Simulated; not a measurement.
# Quasiparticle gap of PtSSe/PtSSe (1T bilayer), part 2 of 3

How far does one-shot GW move the PBEsol gap of PtSSe/PtSSe (1T bilayer)?

PBEsol, then G0W0 on it, plane waves, PAW. Known limits of the many-body steps: not at the basis limit; coarse mesh for a sheet; no spin polarisation; d states lean on the start; no spin-orbit coupling.

So far: Set-up; Relaxation.

## (3) Bands along the symmetry lines

Levels along a band path, at the cheap level, show where the edges lie and whether the meshes to come will hold them.

This step: DFT, PBEsol, plane waves, PAW; PAW set soft_1.

The cell differs from the one that the last finished run ended in (c 43.400 → 38.100 Å).

input.yaml

```yaml
crystal:
  lattice:
    - [3.5939179393, 0.0, 0.0]
    - [-1.7969589697, 3.1124242346, 0.0]
    - [0.0, 0.0, 38.1]
  atoms:
    - { symbol: Pt, position: [0.0, 0.0, 0.4376916655] }
    - { symbol: S, position: [0.3333333333, 0.6666666667, 0.469094015] }
    - { symbol: Se, position: [0.6666666667, 0.3333333333, 0.4024793066] }
    - { symbol: Pt, position: [0.6666666667, 0.3333333333, 0.5623057712] }
    - { symbol: S, position: [0.0, 0.0, 0.5311928772] }
    - { symbol: Se, position: [0.3333333333, 0.6666666667, 0.5975206934] }
  periodic: [true, true, false]
kpoints:
  mp_grid: { grid: [6, 6, 1] }
  band_path:
    path:
      - [0, 0, 0]
      - [0.5, 0, 0]
      - [0.3333333333333, 0.3333333333333, 0]
      - [0, 0, 0]
    npoints: 10
hamiltonian:
  xc: pbesol
  pseudopotentials: { kind: paw, paw: { folder: soft_1 }, xc_functional: pbe }
scf:
  occupations: { method: fermi_dirac, width: 0.02 }
  n_extra_bands: 6
output:
  eigenvalues: true
  forces: true
  stress: true
  write_density: true
  write_potential: true
  elf: true
  volumetric_format: npy
```

The run is started by

```console
$ dft run input.yaml --threads 8 --pin off --max-ram 17510MiB --backend cpu --events-out ev --progress --plain --runs-dir out
```

Numbers of over 12 decimals in the logs are rounded to 6 here.

Output:

```text
[...]
Crystal: 6 atoms, lattice volume = 426.179 Å³
Basis set: ecut = 420 eV, 8191 PW (Γ), exchange–correlation on 50×50×512 points (8 copies of the dense FFT grid, shifted against one another)
Bands: 46, of which v1, the nominal top of the filled ones, is band 40 counted from 1 (39 counted from 0)
Symmetry: 6 space group operations
[...]
k-points: 7 of 36 (time reversal used)
[...]
SCF iter   1: F=—  HF=-37393.373631 eV  |F-HF|=—  |Δ(HF+E_count)|=         —  Δρ=4.69e-2  dr2=1.08e1  ethr=3.10e-3  ⟨swp⟩=18.1  Hψ=2242  notcnv=0
[...]
SCF iter  14: F=-37391.216440 eV  HF=-37391.216440 eV  |F-HF|=1.46e-9  |Δ(HF+E_count)|=   3.94e-9  Δρ=9.26e-7  dr2=1.89e-8  ethr=1.25e-10  ⟨swp⟩=27.4  Hψ=3318  notcnv=0
SCF 1 converged in 14 iterations: F = -37391.216440 eV  dr2 = 1.89e-8
[...]
NSCF: frozen V_eff on 31 k-points
WARN: The output density's exchange-correlation potential varies sharply where the density is thin. Do not read a vacuum level from v_tot or v_xc, or from such a field of the output density. On a cell that repeats whose density bears no net charge and no dipole along the vacuum's axis use v_es (v_loc + v_h of the components); under efield.dipole_correction with no amplitude use v_es + v_field, which holds any externa [...]
SCF converged after 14 iterations
Free energy (F): -37391.216440 eV
[...]
Internal energy: -37391.216440 eV  (E = F + TS)
E sigma→0 (E₀):  -37391.216440 eV
Fermi energy:    -4.591880 eV
[...]
--- Forces (eV/Å), atoms counted from 1 ---
  atom   1  Pt    -0.00000000    -0.00000000    -0.11015405
  atom   2  S     -0.00000000    -0.00000000    -0.03781446
  atom   3  Se     0.00000000     0.00000000    -0.08558655
  atom   4  Pt    -0.00000000    -0.00000000     0.09220694
  atom   5  S     -0.00000000    -0.00000000     0.04359430
  atom   6  Se     0.00000000     0.00000000     0.09776384
  max |Σ_I F_I| component: 1.00e-5 eV/Å
--- 2D stress c σ (N/m, compression-positive) ---
        2.740068      -0.000000       0.000000
        0.000000       2.740068       0.000000
        0.000000       0.000000       0.000000
  P = ½ c Tr σ = 2.7401 N/m
--- Band table (eV; the first three rows and the last of 7) ---
  k-point 0: bands = [... 36 lower, -6.0054, -5.6914, -5.6914, -5.1537, -2.6805, -2.6805, -2.3329, -2.3329, ... 2 higher]
  k-point 1: bands = [... 36 lower, -6.0179, -5.9327, -5.6794, -4.9893, -3.8022, -3.5068, -3.0792, -2.6458, ... 2 higher]
  k-point 2: bands = [... 36 lower, -6.7512, -6.4175, -6.3517, -5.9691, -3.9061, -3.2684, -3.1753, -2.6571, ... 2 higher]
  k-point 6: bands = [... 36 lower, -6.7884, -6.7498, -6.4419, -6.2210, -4.2164, -3.9154, -3.5497, -2.9857, ... 2 higher]
```

Wall time 7.8 s (8 threads of Arm Neoverse V1, shared host); peak memory 1.4 GiB.

Numbers from this step:

```
filled bands                    : 40
gap                             : 0.4874 eV
valence top at                  : k = (0.067, 0.067, 0.000)
conduction bottom at            : k = (0.267, 0.267, 0.000)
least direct gap                : 1.182 eV
cell height                     : 38.1 Å
thickness between outer atoms   : 7.431 Å
ionisation potential (top face) : 4.831 eV
electron affinity (top face)    : 4.343 eV
```

The gap is indirect, with the least direct gap 0.69 eV higher.

Electronic bands along the path, in eV, zero at the top of the highest nominally filled band:

| point | band 37 | band 38 | band 39 | band 40 | band 41 | band 42 | band 43 | band 44 |
| --- | --- | --- | --- | --- | --- | --- | --- | --- |
| Γ | -1.24 | -0.93 | -0.93 | -0.39 | 2.08 | 2.08 | 2.43 | 2.43 |
| M | -2.84 | -2.72 | -2.47 | -2.06 | 1.67 | 1.69 | 1.86 | 2.27 |
| K | -2.03 | -1.99 | -1.68 | -1.46 | 0.55 | 0.85 | 1.21 | 1.78 |
| Γ | -1.24 | -0.93 | -0.93 | -0.39 | 2.08 | 2.08 | 2.43 | 2.43 |

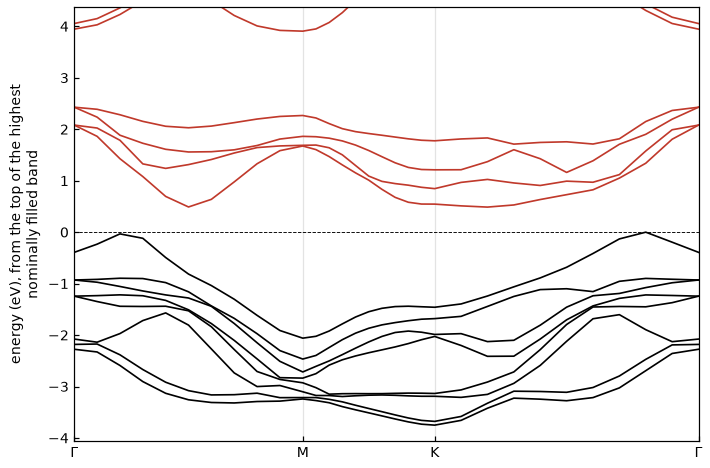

Electronic bands along the path; lines of filled and empty bands in two colours.

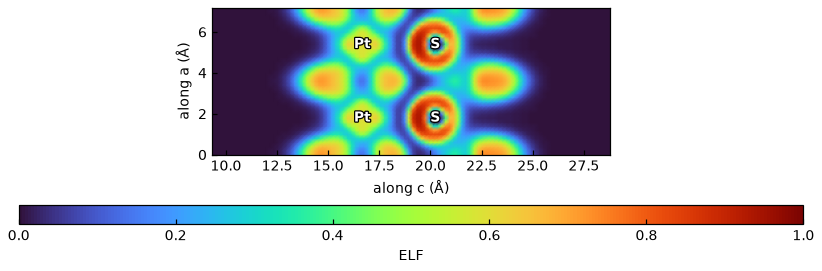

ELF in the ca plane at fractional y = 0.000, with atoms of Pt and S within 0.2 Å of it. It is the smooth field of the valence electrons, not physical close to the nuclei. The map starts off the cell's origin, so that atoms lie inside it. The far vacuum is left out of the map.

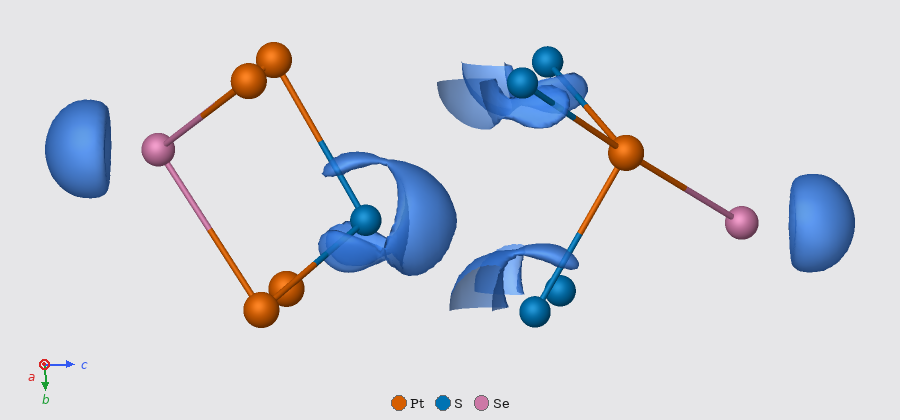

Surface of ELF = 0.85. Bonds to atoms that aren't drawn are left out.

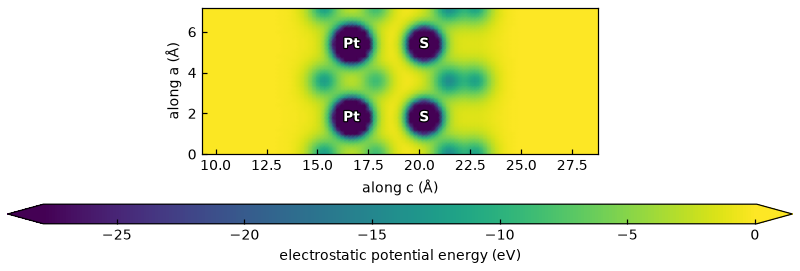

Electrostatic potential energy in the ca plane at fractional y = 0.000, with atoms of Pt and S within 0.2 Å of it. With pseudopotentials it is smooth inside the atoms' cores, unlike the true potential. The map starts off the cell's origin, so that atoms lie inside it. The far vacuum is left out of the map.

## (4) The quasiparticle correction

G0W0 replaces the xc potential by the self-energy, built once from these orbitals. Only a window of levels is corrected, while the sums run over the empty bands that the input names. This step takes PAW set soft_1 files.

This step: G0W0 on PBEsol, plane waves, PAW; PAW set soft_1.

input.yaml, the sections that differ from step 3:

```yaml
kpoints:
  mp_grid: { grid: [6, 6, 1] }
scf:
  occupations: { method: fixed }
  convergence: { dr2_threshold: 1.0e-10 }
gw:
  n_empty_bands: 628
  ecut_chi: 75.0
  qp_bands: [v2, c2]
  qp_kpoints: band_edges
  screening: { model: contour_deformation }
# crystal, hamiltonian: as in step 3
# output: removed
```

Output:

```text
[...]
Crystal: 6 atoms, lattice volume = 426.179 Å³
Basis set: ecut = 420 eV, 8191 PW (Γ)
Bands: 48, of which v1, the nominal top of the filled ones, is band 40 counted from 1 (39 counted from 0)
Symmetry: 6 space group operations
[...]
k-points: 7 of 36 (time reversal used)
[...]
SCF iter   1: F=—  HF=-37393.370189 eV  |F-HF|=—  |Δ(HF+E_count)|=         —  Δρ=4.68e-2  dr2=1.08e1  ethr=3.10e-3  ⟨swp⟩=7.4  Hψ=1561  notcnv=0  defer=38
[...]
SCF iter  17: F=-37391.216405 eV  HF=-37391.216405 eV  |F-HF|=4.00e-10  |Δ(HF+E_count)|=  9.46e-11  Δρ=7.41e-8  dr2=7.68e-11  ethr=1.00e-12  ⟨swp⟩=23.1  Hψ=2035  notcnv=0
SCF 1 converged in 17 iterations: F = -37391.216405 eV  dr2 = 7.68e-11
[...]
G₀W₀ screening: q 1/7
[... further progress lines ...]
SCF converged after 17 iterations
Free energy (F): -37391.216405 eV
[...]
Internal energy: -37391.216405 eV  (E = F + TS)
E sigma→0 (E₀):  -37391.216405 eV
Fermi energy:    -4.989135 eV
[...]
--- Band table (eV; the first three rows and the last of 7) ---
  k-point 0: bands = [... 36 lower, -6.0052, -5.6913, -5.6913, -5.1535, -2.6803, -2.6803, -2.3327, -2.3327, ... 4 higher]
  k-point 1: bands = [... 36 lower, -6.0177, -5.9325, -5.6792, -4.9891, -3.8020, -3.5066, -3.0790, -2.6456, ... 4 higher]
  k-point 2: bands = [... 36 lower, -6.7510, -6.4174, -6.3516, -5.9689, -3.9059, -3.2682, -3.1751, -2.6569, ... 4 higher]
  k-point 6: bands = [... 36 lower, -6.7882, -6.7496, -6.4417, -6.2208, -4.2162, -3.9152, -3.5495, -2.9855, ... 4 higher]
  ° read free of the cell's end (the report's vacuum.weakly_bound_levels)
--- G₀W₀: contour deformation, 7 samples at zero and on the imaginary axis and 2 off it, 36 q-points, 628 empty bands' worth ---
  eigenvalues of the whole cell's RPA ε∞ on this k-mesh (on a slab, of 1 + 4πα/V) = 1.2420, 6.0632, 6.0632; static W/v taken at q = 0 is 0.343634
  gw.qp_kpoints: band_edges: 6 of 7 stored k-points solved, in 1 pass; an edge of the gap read off the rows below is read off those points alone
    valence top: of the k-points left out ik 3 came nearest to being solved in a further pass, in band 40 (counted from 1, as in the quasiparticle table): it holds the edge there only if its correction is more favourable than any solved in that band by at least 1.832 eV; those differ by 0.088 eV
    conduction bottom: of the k-points left out ik 3 came nearest to being solved in a further pass, in band 41 (counted from 1, as in the quasiparticle table): it holds the edge there only if its correction is more favourable than any solved in that band by at least 1.080 eV; those differ by 0.060 eV
    ik  band        ε_KS         Σx   Σc(E_QP)       V_xc       Z   E_QP_lin       E_QP  E_QP is
     0    39     -5.6913   -18.1389     1.4664   -16.5242  0.7168    -5.8404    -5.8396  root
     0    40     -5.1535   -17.7167     1.1865   -16.4218  0.7146    -5.2623    -5.2619  root
     0    41     -2.6803   -16.9046    -3.0516   -20.4920  0.6968    -2.1313    -2.1444  root
     0    42     -2.6803   -16.9046    -3.0516   -20.4920  0.6968    -2.1313    -2.1444  root
     1    39     -5.6792   -19.9403     1.8352   -17.9574  0.7182    -5.8276    -5.8268  root
     1    40     -4.9891   -19.7468     1.3578   -18.3202  0.7202    -5.0580    -5.0579  root
     1    41     -3.8020   -16.4010    -2.6317   -19.5091  0.7243    -3.3160    -3.3257  root
     1    42     -3.5066   -16.3259    -2.7737   -19.5970  0.7187    -2.9970    -3.0092  root
     2    39     -6.3516   -21.4584     2.5741   -18.7058  0.6999    -6.5316    -6.5301  root
     2    40     -5.9689   -21.0411     2.2685   -18.6158  0.7055    -6.1267    -6.1257  root
     2    41     -3.9059   -17.0843    -2.8171   -20.4236  0.7233    -3.3717    -3.3836  root
     2    42     -3.2682   -16.0376    -3.1560   -19.7027  0.7047    -2.7462    -2.7591  root
     4    39     -5.8611   -19.7780     1.9736   -17.6294  0.7115    -6.0374    -6.0361  root
     4    40     -5.4436   -20.9709     1.9335   -18.9234  0.7164    -5.5581    -5.5576  root
     4    41     -4.0326   -15.6617    -2.8354   -18.9958  0.7254    -3.5234    -3.5339  root
     4    42     -3.7698   -16.5514    -2.9508   -20.0264  0.7212    -3.2322    -3.2456  root
     5    39     -6.3183   -22.9831     2.7986   -20.0152  0.7045    -6.4890    -6.4876  root
     5    40     -6.0728   -22.8771     2.6978   -20.0270  0.7052    -6.2263    -6.2252  root
     5    41     -3.9608   -16.3370    -2.8732   -19.7164  0.7218    -3.4430    -3.4546  root
     5    42     -3.6091   -16.1322    -3.0857   -19.7394  0.7139    -3.0739    -3.0876  root
     6    39     -6.4417   -24.6474     3.2357   -21.2450  0.7003    -6.6098    -6.6084  root
     6    40     -6.2208   -24.8843     3.2406   -21.4937  0.7000    -6.3717    -6.3708  root
     6    41     -4.2162   -16.5226    -2.9419   -19.9909  0.7221    -3.6776    -3.6898  root
     6    42     -3.9152   -16.0150    -3.0415   -19.5762  0.7183    -3.3833    -3.3956  root
```

Wall time 10 min (8 threads); peak memory 14 GiB.

Numbers from this step:

```yaml
bands_summed: 668
plane_waves_in_the_screening_matrix: 671
q_points_in_the_mesh: 36
g0w0_gap_on_the_mesh: 1.368 eV
k_of_the_valence_top: 0, 0.1667, 0
k_of_the_conduction_bottom: 0.3333, 0.3333, 0
starting_gap_on_the_mesh: 0.7729 eV
z_at_the_valence_top: 0.7202
z_at_the_conduction_bottom: 0.7221
least_direct_g0w0_gap_on_the_computed_points: 1.732 eV
```

The gap on the mesh goes from 0.77 eV to 1.37 eV, a correction of +0.60 eV. Between the two edge states, bare exchange in place of the xc potential would open the gap by 4.89 eV, and correlation takes back 4.30 eV. The start differs from the 0.49 eV found before because this mesh misses an edge.

Limits: finite bands, cutoff and mesh; coarse mesh for a sheet; no spin polarisation; d states lean on the start; no spin-orbit coupling. v1 is the top filled band, c1 the lowest empty one. Levels before and after the correction, in eV, zero at the valence-band top of each column:

|  | conduction bottom | valence top |
| --- | --- | --- |
| Kohn-Sham | 0.77 | 0.00 |
| G0W0 | 1.37 | 0.00 |

|  | level | occupation | energy (eV) |
| --- | --- | --- | --- |
| Kohn-Sham | (0 0.167 0) v2 | 2 | -0.690 |
| Kohn-Sham | (0 0.167 0) v1 | 2 | 0.000 |
| Kohn-Sham | (0 0.167 0) c1 | 0 | 1.187 |
| Kohn-Sham | (0 0.167 0) c2 | 0 | 1.483 |
| Kohn-Sham | (0.333 0.333 0) v2 | 2 | -1.453 |
| Kohn-Sham | (0.333 0.333 0) v1 | 2 | -1.232 |
| Kohn-Sham | (0.333 0.333 0) c1 | 0 | 0.773 |
| Kohn-Sham | (0.333 0.333 0) c2 | 0 | 1.074 |
| G0W0 | (0 0.167 0) v2 | 2 | -0.769 |
| G0W0 | (0 0.167 0) v1 | 2 | 0.000 |
| G0W0 | (0 0.167 0) c1 | 0 | 1.732 |
| G0W0 | (0 0.167 0) c2 | 0 | 2.049 |
| G0W0 | (0.333 0.333 0) v2 | 2 | -1.551 |
| G0W0 | (0.333 0.333 0) v1 | 2 | -1.313 |
| G0W0 | (0.333 0.333 0) c1 | 0 | 1.368 |
| G0W0 | (0.333 0.333 0) c2 | 0 | 1.662 |

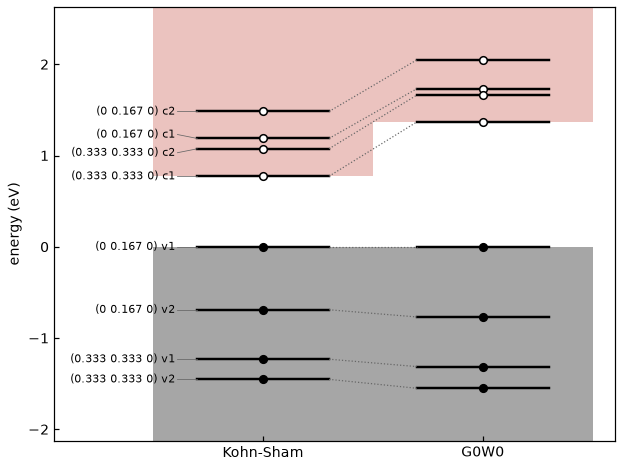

Levels before and after the correction. Shaded: valence and conduction bands. Filled marks are occupied levels, open marks empty ones.

How the two edges are built up, in eV (the quasiparticle level is the starting level plus Σx plus Σc less Vxc):

| run | edge | start | Σx | Σc | Vxc | Z | QP |
| --- | --- | --- | --- | --- | --- | --- | --- |
| G0W0 | valence top | -4.99 | -19.75 | 1.36 | -18.32 | 0.72 | -5.06 |
| G0W0 | conduction bottom | -4.22 | -16.52 | -2.94 | -19.99 | 0.72 | -3.69 |

[end of part 2 of 3]

[Paths, hosts, dates, memory and timing lines, banners, echoed tables and standing remarks are left out of the program output.]

[Logs are printed without paths, hosts, clocks, repeated set-up lines and the standing remarks that a program may print on its own settings, such as how far it seeks lower states.]

[Runs of the session that timed out or met a known fault of the program may be left out.]

[Cells called generated may have been cut or substituted from an entry of the Crystallography Open Database or the Materials Project.]

[Hosts, paths, dates, database ids (printed as entryN), source tags and the programs' standing remarks are cut or masked in the printed files.]
